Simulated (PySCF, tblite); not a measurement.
# C₄H₈O: protonation, NMR shifts, electronic excitations

Aim: compute the protonation, NMR shifts, electronic excitations of C₄H₈O (`CCCC=O`).

Computed with tblite 0.8.0 and PySCF 2.14.0 and routines of our own; the level stands in each step. Atoms count from 0.

## 1. The system as given

13 atoms, charge 0, multiplicity 1; geometry from: start built from the parent or by distance geometry.

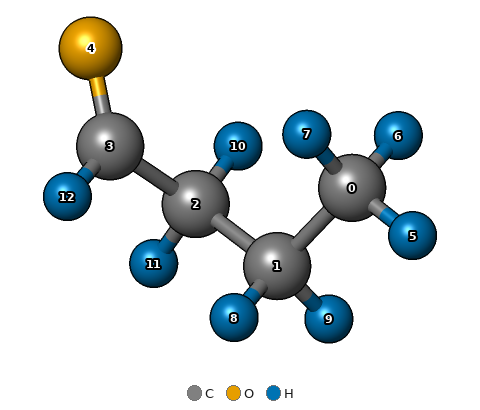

The starting geometry (carbon grey, oxygen amber, hydrogen blue).

## 2. Relaxing the molecule with GFN2-xTB

What the job is given:

```
{"job": {"kind": "relax", "xc": "GFN2-xTB", "basis": "xTB"}, "charge": 0, "multiplicity": 1}
C     -1.297100     0.415300     0.941500
C     -0.637200    -0.610600     0.050700
C      0.908700    -0.594500     0.214600
C      1.471100     0.666400    -0.438200
O      2.235200     1.405900     0.181800
H     -2.411300     0.336600     0.838600
H     -1.057600     0.284200     1.990600
H     -1.014600     1.446100     0.662600
H     -0.908900    -0.467800    -0.972500
H     -0.997000    -1.615600     0.368400
H      1.186400    -0.640700     1.255900
H      1.318900    -1.453700    -0.308100
H      1.194700     0.829500    -1.457100
```

Command:

```
$ OMP_NUM_THREADS=1 python redox_run.py task.json out
```

The driver reads the jobs from task.json and runs them one after another.

Output:

```text
step      E/eV     max force
  0    -453.87182    3.442
  1    -453.95111    3.513
  2    -454.00881    0.773
  3    -454.01791    0.197
  4    -454.01956    0.122
  5    -454.02098    0.125
  6    -454.02164    0.083
  7    -454.02243    0.091
  8    -454.02324    0.120
  9    -454.02383    0.079
 10    -454.02415    0.041
 11    -454.02436    0.043
 12    -454.02459    0.068
 13    -454.02482    0.060
 14    -454.02503    0.046
 15    -454.02523    0.041
 16    -454.02545    0.055
 17    -454.02575    0.070
 18    -454.02611    0.052
 19    -454.02648    0.052
 20    -454.02681    0.043
 21    -454.02707    0.054
 22    -454.02727    0.039
 23    -454.02743    0.033
 24    -454.02758    0.031
 25    -454.02773    0.048
 26    -454.02785    0.043
 27    -454.02793    0.024
 28    -454.02801    0.027
 29    -454.02813    0.032
 30    -454.02832    0.054
 31    -454.02857    0.058
 32    -454.02882    0.049
 33    -454.02901    0.045
 34    -454.02915    0.044
 35    -454.02932    0.043
 36    -454.02953    0.046
 37    -454.02969    0.035
 38    -454.02978    0.018
 39    -454.02982    0.014
 40    -454.02984    0.013
 41    -454.02987    0.014
 42    -454.02989    0.014
 43    -454.02992    0.013
 44    -454.02994    0.013
 45    -454.02996    0.014
 46    -454.02999    0.015
 47    -454.03002    0.016
 48    -454.03004    0.016
 49    -454.03006    0.014
 50    -454.03008    0.009
```

Hardware: 1 thread of Intel Xeon Platinum 8259CL at 2.50GHz, shared host.

Relaxation path: (not every step is listed)

```csv
step,energy from step 0 (eV),largest force (eV/Å)
0,0.0000,3.4416
1,-0.0793,3.5130
2,-0.1370,0.7728
3,-0.1461,0.1967
4,-0.1477,0.1216
5,-0.1492,0.1245
6,-0.1498,0.0830
7,-0.1506,0.0910
8,-0.1514,0.1203
11,-0.1525,0.0434
14,-0.1532,0.0456
17,-0.1539,0.0698
20,-0.1550,0.0426
23,-0.1556,0.0326
26,-0.1560,0.0435
29,-0.1563,0.0320
32,-0.1570,0.0491
35,-0.1575,0.0428
38,-0.1580,0.0180
41,-0.1581,0.0139
44,-0.1581,0.0127
45,-0.1581,0.0139
46,-0.1582,0.0153
47,-0.1582,0.0158
48,-0.1582,0.0156
49,-0.1582,0.0137
50,-0.1583,0.0086
```

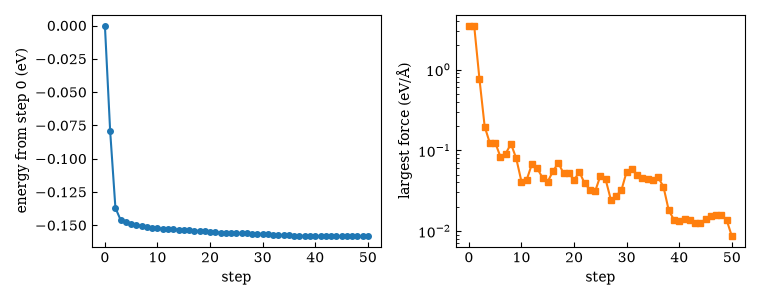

Energy and largest force along the relaxation.

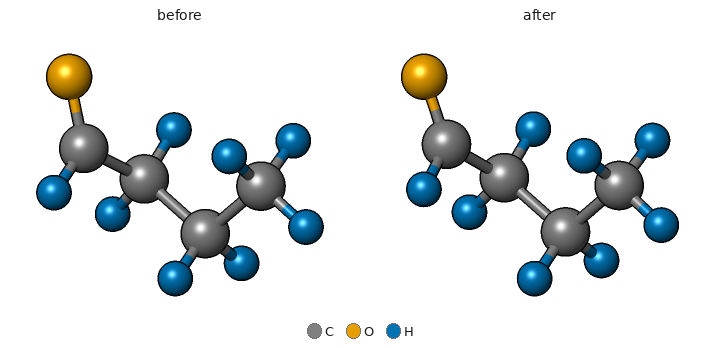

Before and after, at one scale.

Distances of close pairs at the start and the end, largest changes first:

```csv
bond,before (Å),after (Å),change (Å)
C3–H12,1.068,1.110,+0.042
C0–H5,1.122,1.087,-0.034
C3–O4,1.231,1.198,-0.033
C2–C3,1.527,1.500,-0.027
C1–C2,1.555,1.529,-0.025
C1–H8,1.068,1.093,+0.024
C1–H9,1.114,1.091,-0.022
C0–H7,1.105,1.088,-0.017
```

The final coordinates are the input of the step that follows.

## 3. Infrared spectrum with GFN2-xTB

What the job is given:

```
{"job": {"kind": "ir", "xc": "GFN2-xTB", "basis": "xTB"}, "charge": 0, "multiplicity": 1}
C     -1.302721     0.432596     0.911286
C     -0.627118    -0.649885     0.078275
C      0.894681    -0.591608     0.216828
C      1.457085     0.670332    -0.366945
O      2.298924     1.360360     0.133611
H     -2.381599     0.394905     0.781679
H     -1.079168     0.297175     1.966981
H     -0.952968     1.418744     0.613184
H     -0.899516    -0.527274    -0.972601
H     -0.978814    -1.631498     0.400810
H      1.196855    -0.677553     1.261922
H      1.341548    -1.421298    -0.339662
H      1.024034     0.925978    -1.356599
```

Output:

```text
mode    cm-1     km/mol
  1      69.2      6.18
  2     124.9      1.99
  3     207.6      1.00
  4     300.4      3.96
  5     398.1      2.53
  6     510.9      9.20
  7     762.3      4.92
  8     816.7     16.40
  9     934.3      3.56
 10     944.9      6.02
 11     984.8     14.53
 12    1081.1      4.57
 13    1115.4     11.18
 14    1138.3     23.88
 15    1183.8     10.61
 16    1246.5      0.57
 17    1303.5      1.34
 18    1341.3      2.46
 19    1387.8     19.90
 20    1418.0      4.37
 21    1439.6      7.39
 22    1491.3      0.26
 23    1500.4      4.12
 24    1504.0      1.78
 25    1795.6    303.49
 26    2738.5    130.73
 27    2950.2     13.18
 28    2971.7     29.16
 29    2989.9     32.31
 30    3001.0     27.63
 31    3035.1     44.40
 32    3040.0     45.44
 33    3044.4     23.07
ZPE 291.718  H(298)-E 310.656  G(298)-E 214.435 kJ/mol  S 322.73 J/(mol K)
```

The strongest bands and the atoms that carry them (share of the mass-weighted mode):

```csv
cm⁻¹,km/mol,atoms
1138,23.9,"C2 21 %, H10 19 %, C3 17 %, H8 13 %"
1796,303.5,"C3 60 %, O4 39 %"
2738,130.7,H12 94 %
2972,29.2,"H8 72 %, H9 15 %"
2990,32.3,"H9 76 %, H8 17 %"
3001,27.6,H10 90 %
3035,44.4,"H7 76 %, H6 14 %"
3040,45.4,"H6 52 %, H5 30 %"
```

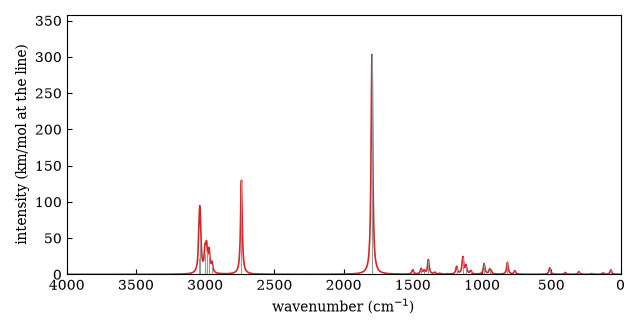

The infrared spectrum from these modes, unscaled. Lines are broadened to a width of 14 cm⁻¹ (Lorentzian).

## 4. Relaxing the molecule at PBE0-D3(BJ)/def2-SVP

Settings changed since step 3:

```diff
@@ -1,2 +1,2 @@
-{"job": {"kind": "ir", "xc": "GFN2-xTB", "basis": "xTB"}, "charge": 0, "multiplicity": 1}
+{"job": {"xc": "PBE0", "basis": "def2-SVP", "d3": "d3bj", "grid": 1, "kind": "geom"}, "charge": 0, "multiplicity": 1}
 C     -1.302721     0.432596     0.911286
```

Output:

```text
step   0  E = -232.01784778  max force = 0.010107
step   1  E = -232.01908088  max force = 0.001834
step   2  E = -232.01910680  max force = 0.000167
step   3  E = -232.01910958  max force = 0.000366
optimisation converged
```

It took 20 s on 1 thread of Intel Xeon Platinum 8259CL at 2.50GHz, shared host; peak memory 0.46 GiB.

Along the way:

```csv
step,energy from step 0 (eV),largest force component (eV/Å)
0,0.0000,0.5197
1,-0.0336,0.0943
2,-0.0343,0.0086
3,-0.0343,0.0188
```

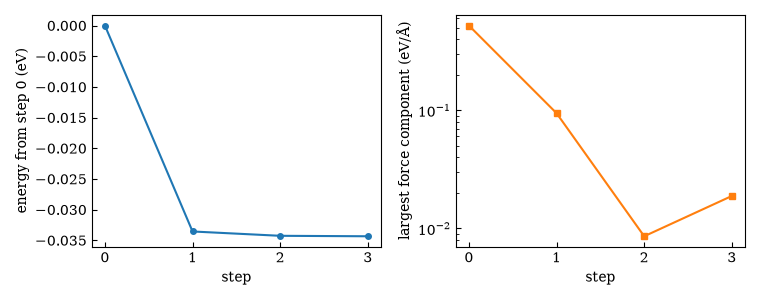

Energy and force, step by step.

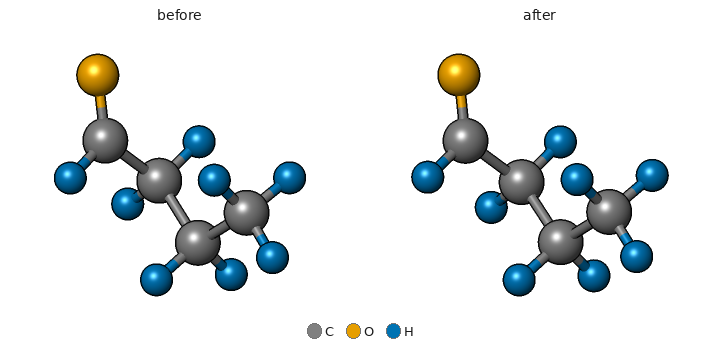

The geometry before (left) and after (right).

Distances of close pairs at the start and the end, largest changes first:

```csv
bond,before (Å),after (Å),change (Å)
C3–H12,1.110,1.125,+0.015
C0–H7,1.088,1.102,+0.014
C0–H6,1.088,1.101,+0.014
C0–H5,1.087,1.100,+0.013
C1–H8,1.093,1.104,+0.012
C2–H11,1.094,1.106,+0.011
C1–H9,1.091,1.101,+0.010
C2–H10,1.091,1.101,+0.010
```

The next job starts from the end point, and lists it.

```csv
at the end point,value
point group (found at 0.08 Å tolerance),C1
"rotational constants (GHz, main isotopes)","10.375, 2.918, 2.544"
dipole moment (D),2.76
```

## 5. Harmonic vibrations (C₄H₈O): PBE0-D3(BJ)/def2-SVP

What the job is given:

```
{"job": {"xc": "PBE0", "basis": "def2-SVP", "d3": "d3bj", "grid": 2, "kind": "hessian"}, "charge": 0, "multiplicity": 1}
C     -1.315284     0.466982     0.922048
C     -0.644914    -0.617171     0.091024
C      0.877675    -0.612290     0.209686
C      1.506065     0.618114    -0.384758
O      2.358728     1.283550     0.137136
H     -2.409961     0.432216     0.817649
H     -1.076579     0.353049     1.991145
H     -0.985592     1.474317     0.620726
H     -0.924196    -0.501781    -0.971222
H     -1.021993    -1.607601     0.390990
H      1.215484    -0.700684     1.254040
H      1.293799    -1.472287    -0.347043
H      1.116133     0.885163    -1.406017
```

Output:

```text
coarse grid: 10392 points
cycle   1  E = -231.8547040235  dE =  4.297e-01  |g| = 7.590e-01  |ddm| = 3.473e+00
cycle   2  E = -231.4792552763  dE =  3.754e-01  |g| = 1.566e+00  |ddm| = 2.844e+00
cycle   3  E = -231.9744231324  dE = -4.952e-01  |g| = 1.333e-01  |ddm| = 2.177e+00
cycle   4  E = -231.9783141010  dE = -3.891e-03  |g| = 5.888e-02  |ddm| = 1.779e-01
cycle   5  E = -231.9791443910  dE = -8.303e-04  |g| = 8.662e-03  |ddm| = 5.917e-02
cycle   6  E = -231.9791601203  dE = -1.573e-05  |g| = 2.985e-03  |ddm| = 9.371e-03
cycle   7  E = -231.9791619962  dE = -1.876e-06  |g| = 8.137e-04  |ddm| = 4.625e-03
final grid: 99016 points
cycle   8  E = -232.0191073672  dE = -1.010e-05  |g| = 1.107e-02  |ddm| = 2.579e-02
cycle   9  E = -232.0190441045  dE =  6.326e-05  |g| = 2.093e-02  |ddm| = 2.732e-02
cycle  10  E = -232.0191329197  dE = -8.882e-05  |g| = 1.988e-03  |ddm| = 1.944e-02
cycle  11  E = -232.0191338298  dE = -9.101e-07  |g| = 1.290e-04  |ddm| = 1.966e-03
cycle  12  E = -232.0191338336  dE = -3.812e-09  |g| = 4.724e-05  |ddm| = 2.347e-04
cycle  13  E = -232.0191338341  dE = -5.163e-10  |g| = 1.348e-05  |ddm| = 6.279e-05
cycle  14  E = -232.0191338342  dE = -4.519e-11  |g| = 2.653e-06  |ddm| = 1.672e-05
converged SCF energy = -232.0191338342

mode    cm-1
  1      65.2
  2     127.6
  3     218.5
  4     306.1
  5     396.4
  6     522.7
  7     747.2
  8     778.3
  9     913.0
 10     954.2
 11     986.9
 12    1090.2
 13    1127.9
 14    1155.0
 15    1226.4
 16    1270.7
 17    1339.2
 18    1365.9
 19    1406.0
 20    1419.3
 21    1426.7
 22    1462.7
 23    1470.8
 24    1475.7
 25    1891.0
 26    2874.3
 27    3048.7
 28    3054.2
 29    3059.1
 30    3112.2
 31    3132.6
 32    3145.9
 33    3155.6
ZPE 297.428  H(298)-E 316.321  G(298)-E 220.183 kJ/mol  S 322.45 J/(mol K)
```

Run time: 3.8 min. Hardware: 1 thread of Intel Xeon Platinum 8259CL at 2.50GHz, shared host; peak memory 1.6 GiB.

Zero-point energy 297.43 kJ/mol (xTB gave 291.72).

## 6. Single point (C4H8O): wB97X-D3(BJ)/def2-TZVP

Geometry: PBE0-D3(BJ)/def2-SVP.

Settings changed since step 5:

```diff
@@ -1,2 +1,2 @@
-{"job": {"xc": "PBE0", "basis": "def2-SVP", "d3": "d3bj", "grid": 2, "kind": "hessian"}, "charge": 0, "multiplicity": 1}
+{"job": {"kind": "sp", "xc": "wB97X", "basis": "def2-TZVP", "d3": "d3bj", "grid": 2}, "charge": 0, "multiplicity": 1}
 C     -1.315284     0.466982     0.922048
```

Output:

```text
coarse grid: 10392 points
cycle   1  E = -232.5255516672  dE =  6.512e-01  |g| = 7.931e-01  |ddm| = 2.454e+00
cycle   2  E = -232.4117988360  dE =  1.138e-01  |g| = 1.189e+00  |ddm| = 1.750e+00
cycle   3  E = -232.6565180137  dE = -2.447e-01  |g| = 4.551e-02  |ddm| = 1.161e+00
cycle   4  E = -232.6570773616  dE = -5.593e-04  |g| = 2.544e-02  |ddm| = 6.773e-02
cycle   5  E = -232.6572460929  dE = -1.687e-04  |g| = 6.712e-03  |ddm| = 3.088e-02
cycle   6  E = -232.6572638775  dE = -1.778e-05  |g| = 1.846e-03  |ddm| = 1.609e-02
cycle   7  E = -232.6572658111  dE = -1.934e-06  |g| = 5.920e-04  |ddm| = 7.975e-03
final grid: 99016 points
cycle   8  E = -232.6470588523  dE = -4.253e-05  |g| = 4.855e-03  |ddm| = 3.322e-02
cycle   9  E = -232.6470569789  dE =  1.873e-06  |g| = 6.008e-03  |ddm| = 6.242e-03
cycle  10  E = -232.6470630288  dE = -6.050e-06  |g| = 4.771e-04  |ddm| = 4.095e-03
cycle  11  E = -232.6470630685  dE = -3.968e-08  |g| = 2.001e-04  |ddm| = 4.865e-04
cycle  12  E = -232.6470630786  dE = -1.010e-08  |g| = 2.114e-05  |ddm| = 2.269e-04
cycle  13  E = -232.6470630789  dE = -2.501e-10  |g| = 7.763e-06  |ddm| = 7.791e-05
converged SCF energy = -232.6470630789
```

Run time: 14 s. Hardware: 1 thread of Intel Xeon Platinum 8259CL at 2.50GHz, shared host; peak memory 0.67 GiB.

## 7. Relaxing the molecule with GFN2-xTB

This step treats C₄H₉O+, `CCCC=[OH+]`.

What the job is given:

```
{"job": {"kind": "relax", "xc": "GFN2-xTB", "basis": "xTB"}, "charge": 1, "multiplicity": 1}
C     -1.299000     0.460900     0.916800
C     -0.655600    -0.608500     0.068000
C      0.895100    -0.619900     0.212900
C      1.503600     0.632700    -0.405400
O      2.355500     1.279700     0.148500
H     -2.421000     0.430500     0.808900
H     -1.076200     0.358900     1.980100
H     -0.974100     1.483300     0.625800
H     -0.915200    -0.508600    -0.972500
H     -1.031400    -1.610300     0.396300
H      1.208600    -0.704700     1.247200
H      1.285300    -1.479000    -0.347200
H      1.105000     0.887500    -1.389400
H      0.808000     1.242300     0.090000
```

Output:

```text
step      E/eV     max force
  0    -451.77353    4.067
  1    -452.05513    2.750
  2    -452.19196    1.210
  3    -452.30695    1.584
  4    -452.42061    1.597
  5    -452.49542    0.668
  6    -452.51852    0.557
  7    -452.56043    0.985
  8    -452.59195    1.075
  9    -452.65428    0.621
 10    -452.67096    0.329
 11    -452.68458    0.267
 12    -452.69223    0.263
 13    -452.70242    0.266
 14    -452.71039    0.256
 15    -452.71971    0.325
 16    -452.73008    0.309
 17    -452.74025    0.326
 18    -452.74844    0.220
 19    -452.75335    0.197
 20    -452.75724    0.176
 21    -452.76313    0.242
 22    -452.76948    0.228
 23    -452.77595    0.207
 24    -452.78044    0.174
 25    -452.78459    0.185
 26    -452.78983    0.218
 27    -452.79714    0.326
 28    -452.80906    0.347
 29    -452.82553    0.899
 30    -452.86179    0.773
 31    -452.93235    1.068
 32    -453.00039    0.881
 33    -452.84155    2.782
 34    -453.08913    0.794
 35    -453.12126    0.942
 36    -453.15671    0.401
 37    -453.18885    0.490
 38    -453.21207    0.590
 39    -453.24994    0.527
 40    -453.26940    0.403
 41    -453.29922    0.425
 42    -453.33078    0.409
 43    -453.36430    0.507
 44    -453.38971    0.419
 45    -453.40743    0.325
 46    -453.42337    0.375
 47    -453.44391    0.628
 48    -453.46809    0.880
 49    -453.48912    1.341
 50    -453.52049    0.822
 51    -453.55433    0.522
 52    -453.59531    0.591
 53    -453.62898    0.460
 54    -453.65720    0.742
 55    -453.68005    1.467
 56    -453.72599    0.933
 57    -453.78333    1.425
 58    -453.88480    1.771
 59    -454.06279    2.671
 60    -454.14493    2.508
 61    -454.30561    2.084
 62    -454.48111    3.518
 63    -454.60549    2.253
 64    -454.84785    3.027
 65    -455.06672    0.978
 66    -455.17532    0.651
 67    -455.25171    0.913
 68    -455.28666    0.537
 69    -455.30313    0.414
 70    -455.31241    0.350
 71    -455.32977    0.244
 72    -455.33805    0.251
 73    -455.34741    0.252
 74    -455.35265    0.227
 75    -455.35697    0.150
 76    -455.35971    0.111
 77    -455.36078    0.074
 78    -455.36128    0.065
 79    -455.36182    0.053
 80    -455.36253    0.059
 81    -455.36328    0.069
 82    -455.36387    0.063
 83    -455.36427    0.053
 84    -455.36464    0.052
 85    -455.36504    0.058
 86    -455.36548    0.060
 87    -455.36591    0.051
 88    -455.36634    0.063
 89    -455.36684    0.082
 90    -455.36761    0.102
 91    -455.36900    0.127
 92    -455.37151    0.175
 93    -455.37548    0.236
 94    -455.38293    0.317
 95    -455.39580    0.301
 96    -455.40792    0.379
 97    -455.34777    1.462
 98    -455.42154    0.473
 99    -455.42136    0.366
100    -455.43177    0.201
101    -455.43557    0.218
102    -455.44027    0.190
103    -455.44418    0.144
104    -455.44583    0.129
105    -455.44809    0.092
106    -455.44915    0.084
107    -455.44977    0.071
108    -455.45023    0.050
109    -455.45067    0.039
110    -455.45092    0.038
111    -455.45104    0.041
112    -455.45116    0.026
113    -455.45127    0.019
114    -455.45133    0.020
115    -455.45137    0.021
116    -455.45140    0.022
117    -455.45144    0.019
118    -455.45146    0.016
119    -455.45147    0.011
120    -455.45148    0.010
```

Relaxation path: (not every step is listed)

```csv
step,energy from step 0 (eV),largest force (eV/Å)
0,0.0000,4.0668
1,-0.2816,2.7498
2,-0.4184,1.2104
3,-0.5334,1.5842
4,-0.6471,1.5969
5,-0.7219,0.6684
6,-0.7450,0.5568
7,-0.7869,0.9855
8,-0.8184,1.0747
18,-0.9749,0.2196
28,-1.0355,0.3472
38,-1.4385,0.5903
48,-1.6946,0.8796
58,-2.1113,1.7712
68,-3.5131,0.5375
78,-3.5878,0.0646
88,-3.5928,0.0626
98,-3.6480,0.4733
108,-3.6767,0.0498
115,-3.6778,0.0213
116,-3.6779,0.0225
117,-3.6779,0.0191
118,-3.6779,0.0164
119,-3.6779,0.0111
120,-3.6780,0.0102
```

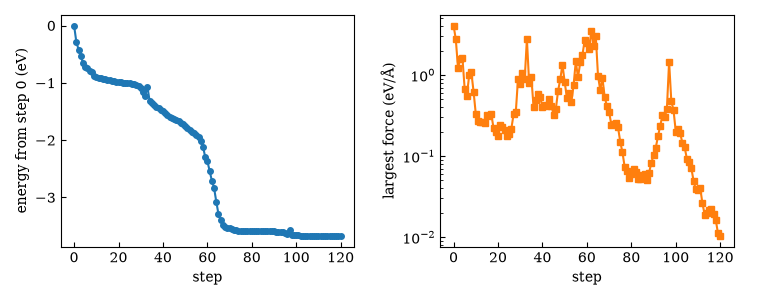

Energy and largest force along the relaxation.

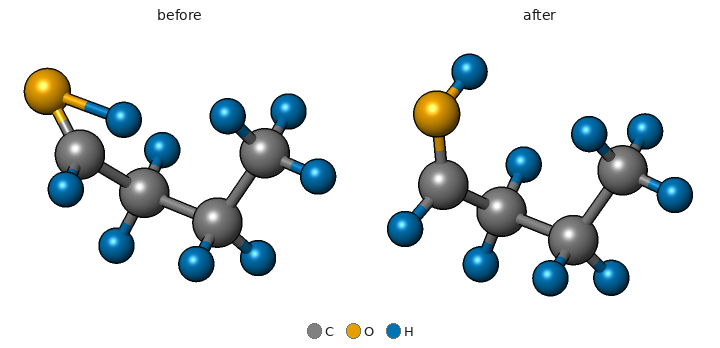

Before and after, at one scale.

Close pairs (by a distance rule), those that changed most:

```csv
bond,before (Å),after (Å),change (Å)
C3–H13,1.049,1.917,+0.868
O4–H13,1.549,0.983,-0.566
C2–C3,1.524,1.436,-0.087
C3–O4,1.205,1.257,+0.052
C0–H5,1.128,1.088,-0.039
C1–H9,1.119,1.090,-0.029
C1–C2,1.557,1.584,+0.026
C0–H7,1.112,1.089,-0.023
```

The next job starts from the end point, and lists it.

## 8. Infrared spectrum with GFN2-xTB

What the job is given:

```
{"job": {"kind": "ir", "xc": "GFN2-xTB", "basis": "xTB"}, "charge": 1, "multiplicity": 1}
C     -1.297365     0.447950     0.897227
C     -0.650236    -0.590858     0.004127
C      0.919214    -0.686626     0.194985
C      1.357293     0.470878    -0.533907
O      1.530980     1.622675    -0.061655
H     -2.377813     0.358626     0.802427
H     -1.048002     0.286074     1.943429
H     -1.040089     1.467571     0.616089
H     -0.897081    -0.412216    -1.043078
H     -1.019909    -1.583262     0.264117
H      1.146781    -0.664652     1.261144
H      1.253870    -1.618073    -0.256687
H      1.439639     0.424544    -1.622497
H      1.471303     1.722207     0.914217
```

Output:

```text
mode    cm-1     km/mol
  1      80.4     12.07
  2     100.4      1.28
  3     239.0      4.81
  4     279.6      3.51
  5     363.4      5.32
  6     471.3      6.27
  7     726.4     54.68
  8     785.9     37.29
  9     857.5     50.81
 10     913.9     13.89
 11     976.5    102.78
 12     991.7     60.29
 13    1029.0     59.43
 14    1049.4     26.82
 15    1086.7    137.73
 16    1149.9      8.74
 17    1202.0     51.46
 18    1211.1     40.16
 19    1230.8      3.84
 20    1276.0     35.63
 21    1296.2      3.77
 22    1419.4     22.01
 23    1430.2     42.74
 24    1443.4      9.21
 25    1475.9      1.92
 26    1486.4     18.44
 27    1557.4    515.27
 28    2972.4     27.70
 29    2992.3      4.15
 30    3004.6      4.31
 31    3010.0      2.37
 32    3029.4     18.14
 33    3033.6      3.38
 34    3046.6     12.52
 35    3050.9      7.28
 36    3235.2    100.33
ZPE 320.032  H(298)-E 339.509  G(298)-E 242.540 kJ/mol  S 325.23 J/(mol K)
```

Hardware: 1 thread of Intel Xeon Platinum 8259CL at 2.50GHz, shared host.

The strongest bands and the atoms that carry them (share of the mass-weighted mode):

```csv
cm⁻¹,km/mol,atoms
726,54.7,"H13 37 %, C3 26 %, O4 11 %"
976,102.8,"H12 54 %, H13 25 %, C3 11 %"
992,60.3,"H8 17 %, C2 13 %, H9 13 %"
1029,59.4,"C1 24 %, H5 22 %, C0 19 %"
1087,137.7,"H13 27 %, O4 16 %, H11 12 %, C2 12 %"
1202,51.5,"H11 22 %, C2 13 %, H12 10 %, H10 10 %"
1557,515.3,"C3 60 %, O4 24 %"
3235,100.3,H13 94 %
```

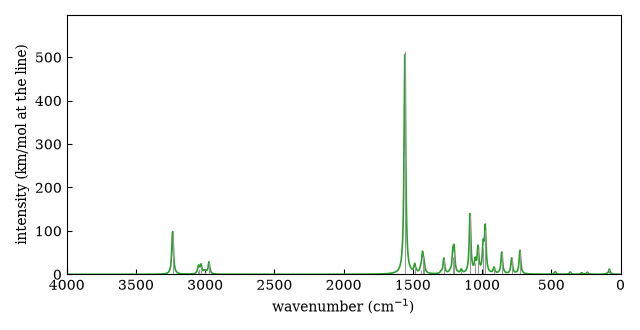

The infrared spectrum from these modes, unscaled. Lines are broadened to a width of 14 cm⁻¹ (Lorentzian).

[end of part 1 of 3]
